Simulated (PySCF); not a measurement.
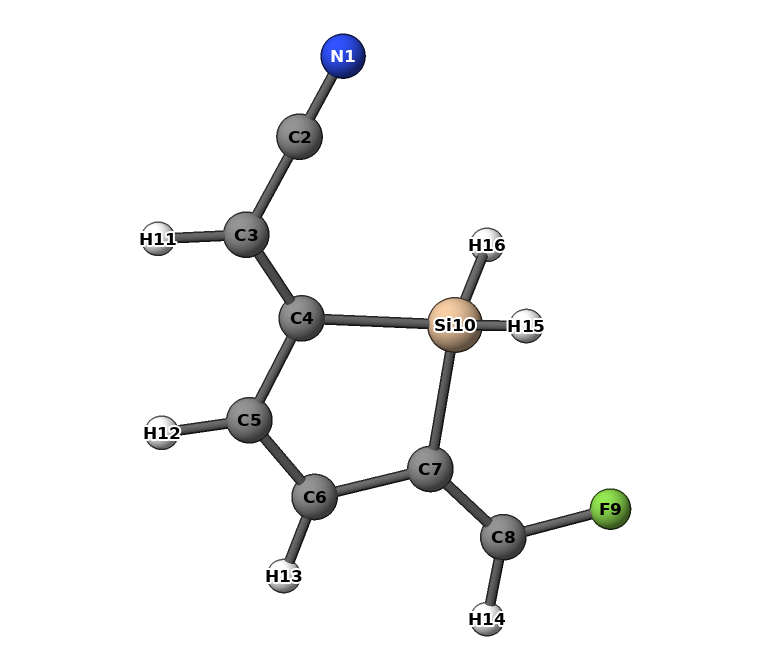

The questions are on ESP-fitted charges. The computed structure is the end point of a GFN2-xTB optimisation. No frequency run is at hand to confirm it as a minimum. Method: PBE0/pcSseg-1, gas phase (PySCF 2.14.0).

List the ESP-fitted charges.

```csv
atom,value (e)
N1,−0.49
C2,0.48
C3,−0.46
C4,0.03
C5,−0.14
C6,−0.24
C7,−0.11
C8,−0.01
F9,−0.14
Si10,0.45
H11,0.24
H12,0.15
H13,0.18
H14,0.17
H15,−0.06
H16,−0.06
```

The geometry is semi-empirical. Around Si such bond lengths and angles can be off by a tenth of an ångström or more and by several degrees, and values that hang on the shape move with them.

Run time: the PBE0/pcSseg-1 NMR shielding run behind this (16 atoms in its input) took 78 s on one thread of Arm Neoverse N1, with a peak memory of 0.92 GiB. The host was shared, so the time is rough.
